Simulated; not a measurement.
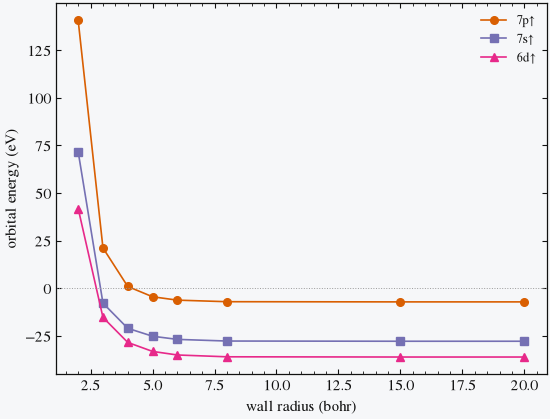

System: atomic oganesson (Og), configuration [Rn] 5f14 6d10 7s2 7p6. It is put inside a hard spherical wall of varying radius. Theory: scalar-relativistic Kohn-Sham, PBEsol, spin-polarised, spherical densities, finite nucleus (computed with the in-house radial solver). The plot shows the outer orbital energies (spin up).

Q: How do the levels move, and do any cross?

A: The levels rise as the wall closes in: 7p↑ goes from −7.15 eV at 20 bohr to 140.7 eV at 2 bohr and passes zero between 5 and 4 bohr. No two of the levels drawn cross. The fastest to rise is 7p↑ (by 147.8 eV), the slowest 6d↑ (by 78.0 eV): the wall presses hardest on the most extended orbitals.

Run times: 8 timed runs behind this took 0.35 to 0.4 s of wall time each (median 0.38 s), on one thread (processor not recorded).
